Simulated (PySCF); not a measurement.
## CHCuN (charge +1): geometry relaxation

The run: geometry relaxation of CHCuN, charge +1. Method and program: PBE0-D3(BJ)/def2-SVP geometry optimisation, gas phase (PySCF 2.14.0).

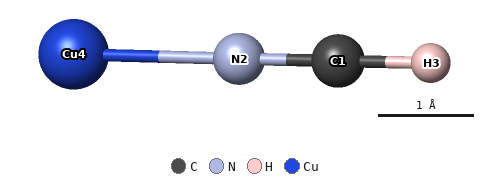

Figure 1. The structure as given in the input (ball-and-stick view, seen at an oblique angle; atoms are numbered from 1 in the order of the input). Sticks mark near contacts.

Input:
```
{"job": {"xc": "PBE0", "basis": "def2-SVP", "d3": "d3bj", "grid": 1, "kind": "geom"}, "charge": 1, "multiplicity": 1}
C     -0.425412     0.025995     0.089770
N      0.207258    -0.340373    -0.784222
H     -1.016681     0.368736     0.906848
Cu     1.261735    -0.962038    -2.241971
```

The first line tells a small driver script what to run in PySCF; the rest is the geometry in Å.

Run on 1 CPU thread, shared host.

Command:
```bash
OMP_NUM_THREADS=1 python <driver script> task.json out
```

Log:
```
step   0  E = -1733.04242687  max force = 0.020712
step   1  E = -1733.04298402  max force = 0.002026
step   2  E = -1733.04301003  max force = 0.000997
step   3  E = -1733.04302315  max force = 0.000479
step   4  E = -1733.04302479  max force = 0.000627
step   5  E = -1733.04302856  max force = 0.000187
optimisation converged
```

Trajectory as extended XYZ (Å, eV, eV/Å), 6 frames, from step=0 to step=5:
```
4
Properties=species:S:1:pos:R:3:forces:R:3 step=0 energy=-47158.48647
C    -0.4254    0.0260    0.0898   -0.2154   0.1272   0.2948
N     0.2073   -0.3404   -0.7842    0.7750  -0.4552  -1.0650
H    -1.0167    0.3687    0.9069   -0.4894   0.2838   0.6751
Cu    1.2617   -0.9620   -2.2420   -0.0702   0.0441   0.0951
4
Properties=species:S:1:pos:R:3:forces:R:3 step=1 energy=-47158.50163
C    -0.4199    0.0156    0.0870   -0.0660   0.0283   0.0969
N     0.2186   -0.3526   -0.7945   -0.0802   0.0614   0.1041
H    -1.0257    0.3637    0.9246    0.0693  -0.0403  -0.0968
Cu    1.2556   -0.9328   -2.2465    0.0769  -0.0493  -0.1042
4
Properties=species:S:1:pos:R:3:forces:R:3 step=2 energy=-47158.50233
C    -0.4243    0.0307    0.0849    0.0028   0.0134  -0.0121
N     0.2149   -0.3385   -0.7962    0.0015  -0.0267   0.0116
H    -1.0298    0.3828    0.9189    0.0365  -0.0216  -0.0508
Cu    1.2669   -0.9822   -2.2372   -0.0408   0.0349   0.0513
4
Properties=species:S:1:pos:R:3:forces:R:3 step=3 energy=-47158.50269
C    -0.4240    0.0159    0.0901    0.0098  -0.0173  -0.0102
N     0.2153   -0.3518   -0.7908    0.0146   0.0117  -0.0246
H    -1.0287    0.3621    0.9243   -0.0107   0.0056   0.0138
Cu    1.2652   -0.9329   -2.2533   -0.0137   0.0000   0.0211
4
Properties=species:S:1:pos:R:3:forces:R:3 step=4 energy=-47158.50274
C    -0.4224    0.0245    0.0856   -0.0001   0.0065  -0.0001
N     0.2172   -0.3436   -0.7947   -0.0110  -0.0037   0.0161
H    -1.0272    0.3736    0.9184   -0.0123   0.0066   0.0162
Cu    1.2606   -0.9613   -2.2387    0.0234  -0.0094  -0.0323
4
Properties=species:S:1:pos:R:3:forces:R:3 step=5 energy=-47158.50284
C    -0.4229    0.0243    0.0862    0.0001   0.0037  -0.0003
N     0.2167   -0.3449   -0.7939   -0.0064  -0.0024   0.0096
H    -1.0280    0.3742    0.9192    0.0006  -0.0007  -0.0015
Cu    1.2624   -0.9603   -2.2411    0.0057  -0.0006  -0.0078
```

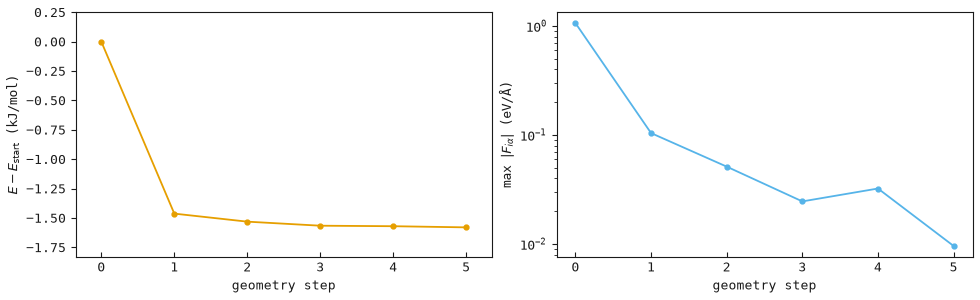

Figure 2. Progress of the relaxation, step by step (steps are counted from 0).

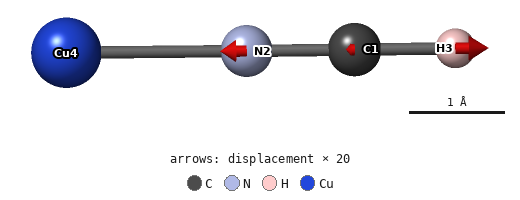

Figure 3. The starting structure with the displacements as red arrows, magnified 20 times (ball-and-stick view, seen at a tilt). The two geometries are laid on each other by the best rigid fit. The largest move after the best rigid fit is that of H3, 0.018 Å. By element the largest moves are H 0.018 Å, N 0.014 Å, C 0.005 Å, Cu 0.001 Å. Distances before and after: C1–H3 1.065 → 1.087 Å, N2–Cu4 1.904 → 1.889 Å, C1–N2 1.139 → 1.149 Å. After 5 geometry steps the energy has fallen by 1.58 kJ/mol. The largest force component goes from 1.1 to 0.0096 eV/Å. (Atoms are counted from 1 in the order of the input.)

Results in brief:

- outcome: converged
- total energy: −1733.043029 hartree
- point group: Cinfv
- wall time: 11 s
- peak memory: 0.38 GiB

Hardware: one thread of Arm Neoverse N1. The machine was shared with other jobs.
